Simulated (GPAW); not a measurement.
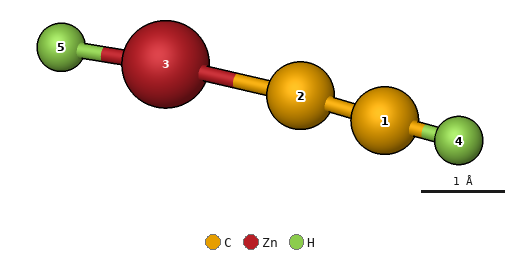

The input geometry (ball-and-stick view, seen at a tilt; atoms are numbered from 1 in the order of the input). Sticks mark near contacts.

Property calculation, with input and output: C2H2Zn

System: C2H2Zn, SMILES C#[C][ZnH].
Method: PBE/real-space grid, RKS, scalar-relativistic datasets (GPAW 26.7.0).

The geometry comes from this level: GFN2-xTB.

Input file (sp.py)
```python
import numpy as np
from ase.io import read
from ase.units import Debye
from gpaw import GPAW

mol = read('gs.xyz')
mol.center(vacuum=4.5)

calculator = GPAW(mode='fd', h=0.18, xc='PBE', maxiter=150, txt='-')
mol.calc = calculator

energy = mol.get_potential_energy()
print(f'Energy                  {energy:.5f} eV')
forces = mol.get_forces()
print('Forces (eV/Ang)')
for symbol, f in zip(mol.symbols, forces):
    print(f'{symbol:2} {f[0]:9.4f} {f[1]:9.4f} {f[2]:9.4f}')
dipole = mol.get_dipole_moment() / Debye
print(f'Dipole: {np.linalg.norm(dipole):.3f} D')
homo, lumo = calculator.get_homo_lumo()
print(f'HOMO                    {homo:.3f} eV')
print(f'LUMO = {lumo:.3f} eV')
print(f'Gap: {lumo - homo:.3f} eV')
```

File gs.xyz
```
5

C     -1.285040     0.639040     0.651830
C     -0.307100     0.108910     0.192130
Zn     1.261650    -0.653890    -0.609970
H     -2.143850     1.085920     1.071110
H      2.474320    -1.179980    -1.305100
```

Hardware: 1 thread of Arm Neoverse V1, 24 GiB of memory available, shared host.

Launched with:
```bash
OMP_NUM_THREADS=1 python sp.py
```

The program's output
```
__  _  _
 | _ |_)|_||  |
 |__||  | ||/\| - 26.7.0

units:  Angstrom and eV
cores:  1
OpenMP: False

Versions:
  Python: 3.12.14
  ASE:    3.29.0
  Numpy:  2.5.5
  Scipy:  1.18.1
  Libxc:  7.0.0

        _gpaw.cpython-312-aarch64-linux-gnu.so

Input parameters:
  mode=FD(),
  h=0.18,
  maxiter=150,
  xc=XC(name='PBE')

Diagonalizing LCAO Hamiltonian
Converting LCAO to fd mode
        .--------------------------------.
       /|                                |
      / |                                |
     /  |                                |
    /   |                                |
   /    |                                |
  /     |                                |
 *      |                                |
 |      |       H                        |
 |      |         C                      |
 |      |           C                    |
 |      |              Zn                |
 |      |                                |
 |      |                 H              |
 |      .--------------------------------.
 |     /                                /
 |    /                                /
 |   /                                /
 |  /                                /
 | /                                /
 |/                                /
 *--------------------------------*

Atoms  # Å, Bohr magnetons
|   | symbol |        x |        y |        z |    initial magnetic moments |
|---|--------|----------|----------|----------|-----------------------------|
| 0 |      C | 5.358810 | 6.319020 | 6.456930 | ( 0.0000,  0.0000,  0.0000) |
| 1 |      C | 6.336750 | 5.788890 | 5.997230 | ( 0.0000,  0.0000,  0.0000) |
| 2 |     Zn | 7.905500 | 5.026090 | 5.195130 | ( 0.0000,  0.0000,  0.0000) |
| 3 |      H | 4.500000 | 6.765900 | 6.876210 | ( 0.0000,  0.0000,  0.0000) |
| 4 |      H | 9.118170 | 4.500000 | 4.500000 | ( 0.0000,  0.0000,  0.0000) |

Unit cell  # Å
| periodic |         x |         y |         z |   lengths |    angles |
|----------|-----------|-----------|-----------|-----------|-----------|
|       no | 13.618170 |  0.000000 |  0.000000 | 13.618170 | 90.000000 |
|       no |  0.000000 | 11.265900 |  0.000000 | 11.265900 | 90.000000 |
|       no |  0.000000 |  0.000000 | 11.376210 | 11.376210 | 90.000000 |

Number of symmetries: 1
Symmetry operations  # r_c * U_cc + t_c -> r_c
|   | kind |            matrix            |
|---|------|------------------------------|
| 0 |  E   |  1, 0, 0,  0, 1, 0,  0, 0, 1 |

BZ-sampling:
  Number of BZ points: 1
  Number of IBZ points: 1

  Monkhorst-Pack size: [1, 1, 1]
  Monkhorst-Pack shift: [0, 0, 0]

K-points  # in reciprocal-cell coordinates
|   |                                coordinates |     weight |
|---|--------------------------------------------|------------|
| 0 | (  0.00000000,   0.00000000,   0.00000000) | 1.00000000 |

Uniform wave function grid shape: (np.int64(75), np.int64(63), np.int64(63))
Spin-components: 1 (collinear spins)
Bands:           18
Projectors:      22
Spin-degeneracy: 2
Datatype:        float64

  Storage: CPU
  Wave functions: 42_865_200 bytes (42_865_200 per core)

Parallelization:
  kpt:    1
  domain: 1
  band:   1

Density:
  Valence electrons: 22.0
  Components: 1
  Grid points: [76 64 64]
  Charge: 0.0  # |e|

Potential:
  Grid points: [76 64 64]

species:
  C:
    name:    Carbon
    Z:       6.0
    valence: 4
    core:    2
    charge:  0.0  # [|e|]
    file:    C.PBE.gz
    compensation charges:
      type: gauss
      rc: 0.20  # [Å]
      lmax: 2
    cutoffs:
      filter: 1.14  # [Å]
      core: 1.14  # [Å]
    projectors
    | kind |    occ | energy [eV] | rcut [Å] |
    |------|--------|-------------|----------|
    |   2s |  2.000 |     -13.751 |    0.635 |
    |   2p |  2.000 |      -5.284 |    0.635 |
    |    s |        |      13.461 |    0.635 |
    |    p |        |      21.927 |    0.635 |
    |    d |        |       0.000 |    0.635 |

    Using partial waves for C as LCAO basis

  Zn:
    name:    Zinc
    Z:       30.0
    valence: 12
    core:    18
    charge:  0.0  # [|e|]
    file:    Zn.PBE.gz
    compensation charges:
      type: gauss
      rc: 0.37  # [Å]
      lmax: 2
    cutoffs:
      filter: 2.14  # [Å]
      core: 2.28  # [Å]
    projectors
    | kind |    occ | energy [eV] | rcut [Å] |
    |------|--------|-------------|----------|
    |   4s |  2.000 |      -5.977 |    1.286 |
    |   4p |  0.000 |      -1.117 |    1.270 |
    |   3d | 10.000 |     -10.142 |    1.180 |
    |    s |        |      21.234 |    1.286 |
    |    p |        |      26.095 |    1.270 |
    |    d |        |      17.070 |    1.180 |

    Using partial waves for Zn as LCAO basis

  H:
    name:    Hydrogen
    Z:       1.0
    valence: 1
    core:    0
    charge:  0.0  # [|e|]
    file:    H.PBE.gz
    compensation charges:
      type: gauss
      rc: 0.15  # [Å]
      lmax: 2
    cutoffs:
      filter: 0.85  # [Å]
      core: 0.53  # [Å]
    projectors
    | kind |    occ | energy [eV] | rcut [Å] |
    |------|--------|-------------|----------|
    |   1s |  1.000 |      -6.494 |    0.476 |
    |    s |        |      20.717 |    0.476 |
    |    p |        |       0.000 |    0.476 |

    Using partial waves for H as LCAO basis

Reference energy: -50941.563208  # eV

eigensolver:
  PPCG
  Converge bands: occupied
  niter=2

density mixing:
  MSR1-Mixer
  Pratt-step length: 0.05
  Maximum mixing coefficient: 0.75
  Old densities: 10
  SVD Regularization: 0.005
  Good broyden scale: 1.0
  Trust region scale: 1.0
  Backstep threshold: 4.0
  History deletion threshold: 6.0
  Fourier metric: weight=20.0, sigma=0.015

occupation numbers:
  # Zero width

FastPoissonSolver using
    Stencil: 6*3+1=19 point O(h^6) finite-difference Laplacian
    FFT axes: []
    FST axes: [np.int64(1), np.int64(2), np.int64(0)]

xc functional:
  name: PBE with 2 nearest neighbor stencil
interpolation: tri-quintic # 5. degree polynomial

Initialization done in: 2.316 s

convergence criteria:
- Maximum [total energy] change in last 3 cyles: 0.0005 eV / valence electron
- Maximum integral of absolute [dens]ity change: 0.0001 electrons / valence electron
- Maximum integral of absolute [eigenst]ate change: 4e-08 eV^2 / valence electron
maximum number of iterations: 150

SCF iterations
|iter     |     time |      energy | eigst |  dens |
|---------|----------|-------------|-------|-------|
|iter:   1| 00:00:04 |  -27.552944 | +1.11 |       |
|iter:   2| 00:00:05 |  -26.751635 | -0.14 | -0.79 |
|iter:   3| 00:00:07 |  -23.222485 | +0.74 | -0.83 |
|iter:   4| 00:00:09 |  -23.138028 | +0.04 | -1.39 |
|iter:   5| 00:00:11 |  -23.075912 | -0.84 | -1.56 |
|iter:   6| 00:00:13 |  -23.074824 | -1.51 | -1.95 |
|iter:   7| 00:00:14 |  -23.074510c| -2.31 | -2.46 |
|iter:   8| 00:00:16 |  -23.074597c| -3.10 | -2.90 |
|iter:   9| 00:00:18 |  -23.074629c| -3.59 | -3.24 |
|iter:  10| 00:00:20 |  -23.074633c| -4.10 | -4.02c|
|iter:  11| 00:00:22 |  -23.074634c| -4.59 | -4.37c|
|iter:  12| 00:00:24 |  -23.074634c| -5.23 | -4.99c|
|iter:  13| 00:00:26 |  -23.074635c| -5.75 | -5.22c|
|iter:  14| 00:00:27 |  -23.074635c| -6.13 | -5.68c|
|iter:  15| 00:00:29 |  -23.074635c| -6.63 | -5.91c|
|iter:  16| 00:00:31 |  -23.074635c| -7.29 | -6.27c|
|iter:  17| 00:00:32 |  -23.074635c| -7.63c| -6.48c|

Converged in 17 steps
SCF loop duration: 29.675 s (1.746 s/step)
Energy contributions relative to reference atoms: (reference = -50941.563208)

Energy contributions:
  Kinetic:          21.352560
  Coulomb:         -23.547170
  Zero:              0.143479
  External:          0.000000
  Xc:              -21.023504
  Entropy:           0.000000
  Spinorbit:         0.000000
  ----------------------------
  Free energy:     -23.074635
  Extrapolated:    -23.074635

dipole moment: (0.026423, -0.022202, -0.000678)  # |e|*Ang

Fermi level: -4.278
Eigenvalues  # (at kpt = [0.000, 0.000, 0.000])
| band index |      eig [eV] | occ [0-2] |
|------------|---------------|-----------|
|          0 |       -18.149 |     2.000 |
|        ... |               |           |
|          3 |       -11.646 |     2.000 |
|          4 |       -11.645 |     2.000 |
|          5 |       -11.637 |     2.000 |
|          6 |       -11.635 |     2.000 |
|          7 |        -9.281 |     2.000 |
|          8 |        -7.871 |     2.000 |
|          9 |        -6.858 |     2.000 |
|         10 |        -6.857 |     2.000 |
|         11 |        -1.699 |     0.000 |
|         12 |        -1.693 |     0.000 |
|         13 |        -0.311 |     0.000 |
|         14 |         0.274 |     0.000 |
|         15 |         0.484 |     0.000 |
|         16 |         0.511 |     0.000 |
|         17 |         1.106 |     0.000 |

Gap: 5.158 eV
Transition (v -> c):
  (s=0, k=0, n=10, [0.00, 0.00, 0.00]) -> (s=0, k=0, n=11, [0.00, 0.00, 0.00])
No difference between direct/indirect transitions
vacuum-level: 0.000  # V
Energy                  -23.07463 eV

Forces  # eV/Ang
|        x |        y |        z |
|----------|----------|----------|
| -0.82259 |  0.39961 |  0.42552 |  # C    0
|  1.99263 | -1.02024 | -0.94539 |  # C    1
| -0.82328 |  0.45572 |  0.33116 |  # Zn   2
| -0.55734 |  0.31137 |  0.26218 |  # H    3
|  0.21951 | -0.14840 | -0.07373 |  # H    4

Force computation time: 0.103  # s
Forces (eV/Ang)
C    -0.8226    0.3996    0.4255
C     1.9926   -1.0202   -0.9454
Zn   -0.8233    0.4557    0.3312
H    -0.5573    0.3114    0.2622
H     0.2195   -0.1484   -0.0737
Dipole: 0.166 D
HOMO                    -6.857 eV
LUMO = -1.699 eV
Gap: 5.158 eV
```

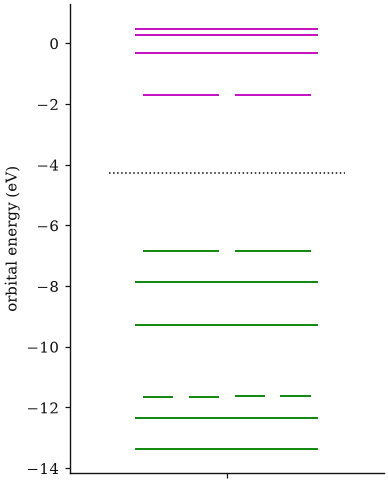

Orbital energies near the frontier; the dotted line parts filled from empty levels, and levels within 0.02 eV of each other stand side by side. Highest filled −6.86 eV, lowest empty −1.70 eV, 5.16 eV apart.

Summary

| quantity | value |
| --- | --- |
| outcome | converged |
| energy relative to the program's reference atoms | −23.0746 eV |
| largest force | 2.430 eV/Å |
| HOMO | −6.86 eV |
| LUMO | −1.70 eV |
| dipole moment | 0.17 D |
| wall time | 33 s |
| peak memory | 0.86 GiB |
